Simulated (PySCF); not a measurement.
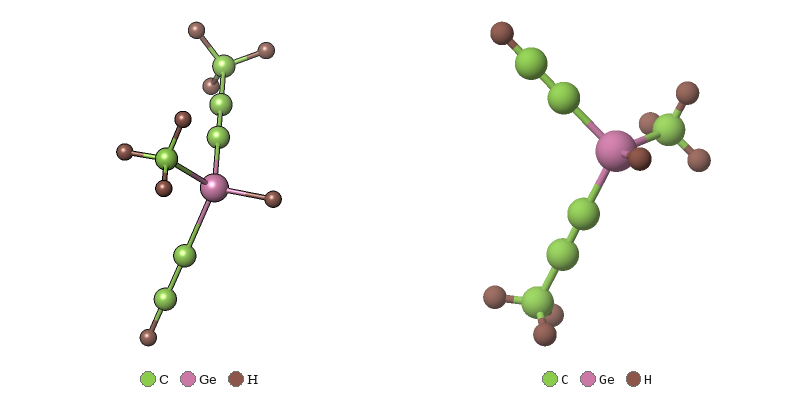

Two views of one molecule.

The geometry was computed by an optimisation with PBE0-D3(BJ)/def2-SVP. No frequency run is at hand to confirm it as a minimum.

Q: Give the formula.

A: C6H8Ge, 15 atoms: 6 carbon, 8 hydrogen and 1 germanium.

Q: What is the point group of this geometry?

A: C1.

Q: How many bonds of each kind are drawn?

A: 7 C–H, 3 C–C, 3 C–Ge, 1 Ge–H.

Time and hardware: the PBE0-D3(BJ)/def2-SVP geometry optimisation behind this (15 atoms in its input) took 2.1 min of wall time on one thread of Arm Neoverse N1, with a peak memory of 0.62 GiB. The host was shared, so the time is rough.
